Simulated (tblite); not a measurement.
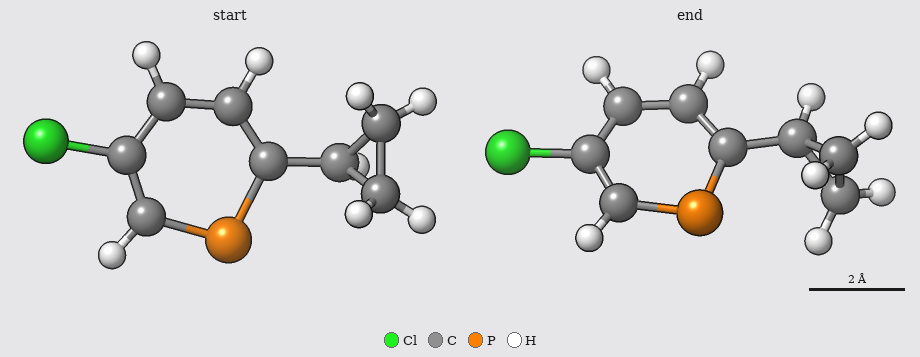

The structure of C8H8ClP before (left) and after (right) a relaxation, at one scale.

A ball-and-stick model, seen face on.

Computed with GFN2-xTB geometry optimisation, gas phase in tblite 0.8.0. 

Question: What changed between the two?

Answer: The largest move after the best rigid fit is that of an H atom, 1.80 Å. Largest moves by element: H 1.80 Å, P 1.47 Å, C 0.93 Å, Cl 0.39 Å. Among the contacts that change: C–P 1.871 → 1.752 Å, C–P 1.829 → 1.730 Å, C–C 1.419 → 1.384 Å, C–C 1.511 → 1.477 Å. Bond angles that change, for instance: C–C–C 124.3° → 118.9°, C–C–P 115.1° → 118.0°, C–C–H 119.7° → 117.0°. Groups turn about C–C by about 100°. After 132 geometry steps the energy has fallen by 0.547 eV.

Timing: the GFN2-xTB geometry optimisation behind this (18 atoms in its input) took 1.1 s on one thread of Arm Neoverse V2, with a peak memory of 0.18 GiB. The host was shared, so the time is rough.
